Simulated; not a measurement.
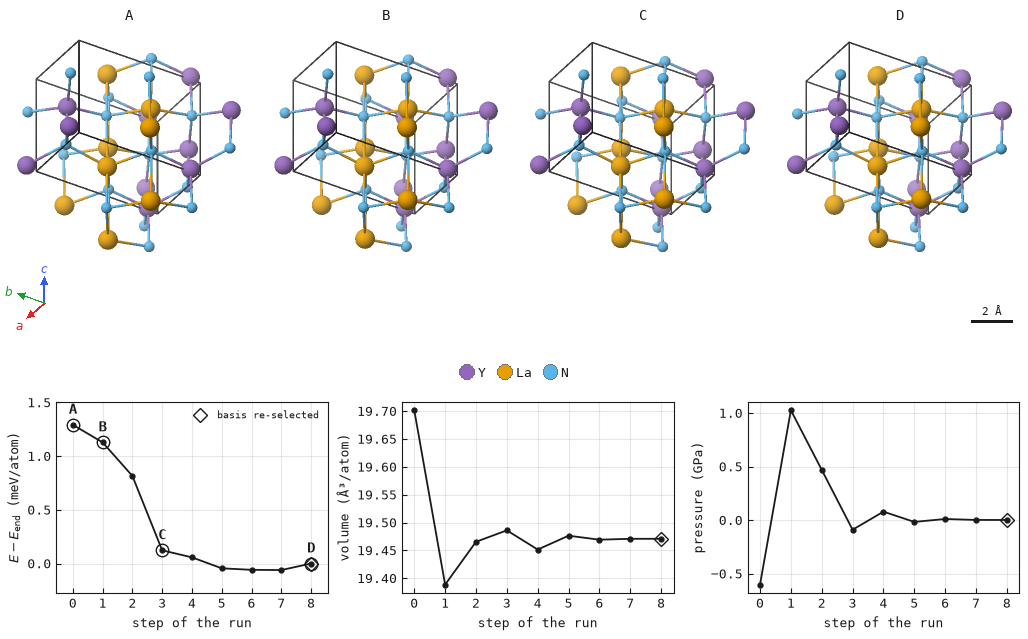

Frames of a relaxation of solid LaYN2 (a generated structure, set up in Pmn2_1), marked on the history of the run. A ball-and-stick model of the cell of the calculation, seen from a free direction.

Method: DFT, r2SCAN, plane waves, PAW.

Input file:
```yaml
crystal:
  lattice:
    - [4.0207092821, 0.0, 0.0]
    - [0.0, 7.0810218, 0.0]
    - [0.0, 0.0, 5.5359515988]
  atoms:
    - { symbol: "Y", position: [0.0, 0.0801844838, 0.0285213109] }
    - { symbol: La, position: [0.5, 0.5913325649, 0.0297845908] }
    - { symbol: "Y", position: [0.5, 0.9198155162, 0.5285213109] }
    - { symbol: La, position: [0.0, 0.4086674351, 0.5297845908] }
    - { symbol: "N", position: [0.0, 0.0691391792, 0.6132303561] }
    - { symbol: "N", position: [0.5, 0.5969021768, 0.5784637422] }
    - { symbol: "N", position: [0.5, 0.9308608208, 0.1132303561] }
    - { symbol: "N", position: [0.0, 0.4030978232, 0.0784637422] }
kpoints:
  mp_grid: { grid: [6, 4, 4] }
hamiltonian:
  xc: r2scan
scf:
  occupations: { method: fermi_dirac, width: 0.02 }
relax:
  f_tol: 0.005
  cell: {}
```

Run as
```bash
dft run input.yaml --threads 4 --pin off --max-ram 6451MiB --backend cpu --events-out ev --progress --plain --runs-dir out
```

### Describe the path.

The energy falls by 1.3 meV per atom in 7 accepted moves (8 points after the start). Largest force component: 0.034 eV/Å at the start, 0.0047 eV/Å at the end. The pressure goes from −0.60 to 0.00 GPa. The SCF was repeated once at an unchanged geometry on a basis and grid sized afresh for the cell, which shifted the energy by 0.1 meV per atom at most. The largest moves relative to the cell, 0.041 Å, are those of La2 and La4. La2 goes along +c. By element the largest moves are La 0.041 Å, N 0.039 Å, Y 0.031 Å. The volume changes by −1.2 %, with a 4.021 → 4.044 Å (+0.6 %), b 7.081 → 7.135 Å (+0.8 %), c 5.536 → 5.399 Å (−2.5 %). Near-neighbour distances that change, for instance: La2–N6 3.038 → 2.888 Å, La2–Y3 3.610 → 3.562 Å, Y1–Y3 3.605 → 3.561 Å, La2–Y3 (another image) 3.621 → 3.588 Å. Bond angles that change, for instance: N6–La2–N7 100.0° → 97.7°, La2–N7–Y3 98.9° → 96.8°, Y1–N7–Y3 102.6° → 100.5°. The space group stays Pmn2_1 (No. 31). From step 0 to 1: La atoms move most (0.02 Å), volume −1.6 %, energy −0.2 meV per atom. From step 1 to 3: Y and N atoms move most (0.03 Å), volume +0.5 %, energy −1.0 meV per atom. From step 3 to 8: energy −0.1 meV per atom.

```csv
step,"E − E(0), meV/atom","largest force component, eV/Å","pressure, GPa","volume, Å³/atom",note
0,0.00,0.0338,-0.60,19.702,
1,-0.16,0.1145,1.03,19.389,
2,-0.48,0.0936,0.47,19.465,
3,-1.17,0.0627,-0.09,19.486,
4,-1.23,0.0854,0.08,19.452,
5,-1.34,0.0134,-0.02,19.476,
6,-1.35,0.0103,0.01,19.469,
7,-1.35,0.0047,0.00,19.471,
8,-1.29,0.0047,0.00,19.471,"same geometry, new basis"
```

Cost: the r2SCAN relaxation behind this (8 atoms in its input) took 98 s of wall time on 4 threads of Arm Neoverse V2, with a peak memory of 0.84 GiB. The host was shared, and the program was a development build.
